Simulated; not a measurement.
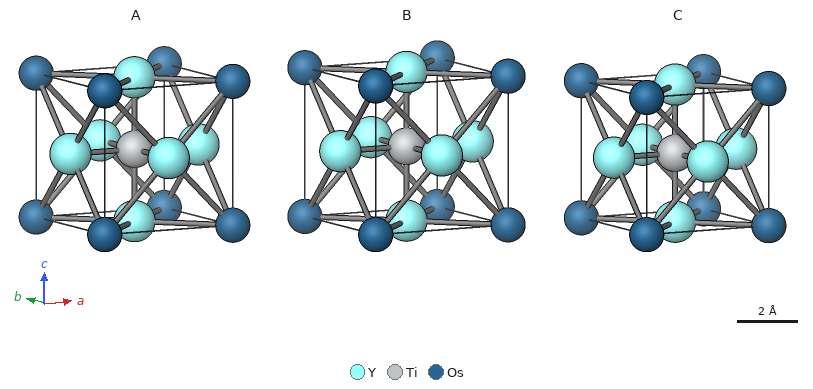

3 geometries from one relaxation of solid Y$_{3}$TiOs (built on the cubic perovskite type) (coarse preliminary run), in shuffled order. A ball-and-stick model of the cell of the calculation, seen from a free direction.

Case: cubic perovskite type (Pm-3m, No. 221).

The calculation used DFT PBE, scalar-relativistic, plane waves, PAW. Settings: plane-wave cutoff 420 eV; k-point mesh 4 × 4 × 4; occupations gaussian; smearing width 0.1 eV; no spin polarisation; cell and atoms relaxed; force threshold 0.04 eV/Å; at most 70 steps.

**Order the frames from highest to lowest energy.**

C, A, B. They are steps 0, 1, 4, at +280 meV per atom, +47.4 meV per atom relative to the last. Over 3 accepted moves (4 points after the start) the energy falls by 280 meV per atom. All forces vanish by symmetry, so only the cell relaxes. The pressure goes from 18.80 to 0.30 GPa. The SCF was repeated once at an unchanged geometry on a basis and grid sized afresh for the cell, which shifted the energy by 1.9 meV per atom at most. No atom moves by more than 0.005 Å relative to the cell. Cell: a = b = c 4.678 → 5.072 Å (+8.4 %). Volume +27.5 %. Some distances before and after: Y–Y 3.308 → 3.586 Å, Os–Y 3.308 → 3.586 Å, Ti–Y 2.339 → 2.536 Å. The space group stays Pm-3m (No. 221). Cost: 25 s on 1 thread of Arm Neoverse N1, on a shared host, peak memory 0.41 GiB.
